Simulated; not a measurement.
How methods differ on AlH3 (SMILES [H][Al]([H])[H])

AlH3: 4 atoms, total charge 0, spin state singlet. As SMILES, `[H][Al]([H])[H]`. Geometry: a GFN2-xTB relaxation, a rough one for these elements and not checked as a minimum.

Quantity: the electronic atomisation energy, in eV. The values are calculated. Electronic energies at fixed atoms, without zero-point motion or spin-orbit coupling.

```
                                level                    kind  program  value (eV)  CPU time (all runs)
   SVWN5/6-31G* (spherical functions)                     LDA  unnamed        9.69                1.1 s
    BLYP/6-31G* (spherical functions)                     GGA  unnamed        8.93                2.8 s
    PBE0/6-31G* (spherical functions)           global hybrid  unnamed        8.82                1.7 s
 r2SCAN0/6-31G* (spherical functions)         hybrid meta-GGA  unnamed        9.07                3.9 s
   HSE06/6-31G* (spherical functions)  range-separated hybrid  unnamed        8.82                2.4 s
 wB97M-V/6-31G* (spherical functions)  range-separated hybrid  unnamed        9.24                 14 s
  B2PLYP/6-31G* (spherical functions)           double hybrid  unnamed        8.74                1.8 s
CCSDT(Q)/6-31G* (spherical functions)   coupled cluster or CI  unnamed        7.94               0.95 s
                            FCI/3-21G      exact in the basis  unnamed        7.41               0.46 s
```

The values span 7.41 to 9.69 eV. High-level rows in very small sets aren't better than simpler rows in larger ones. Times are those of the runs behind each value, whatever else they computed, on shared processors: orders of magnitude only.

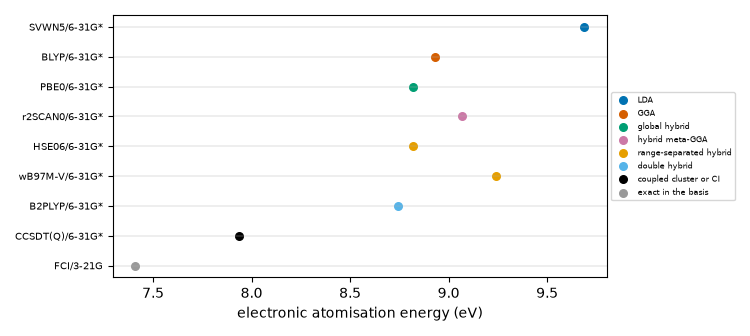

The values of the table, level by level.

Run times: 27 timed runs behind this took 0.02 to 8.7 s of wall time each (median 0.52 s), on one thread of Arm Neoverse V2. Launch command of the longest: `dft run job.yaml --threads 1 --pin off --max-ram 2610MiB --events-out events.jsonl --progress --plain --runs-dir runs`. The hosts were shared, so the times are rough. The program was a development build.
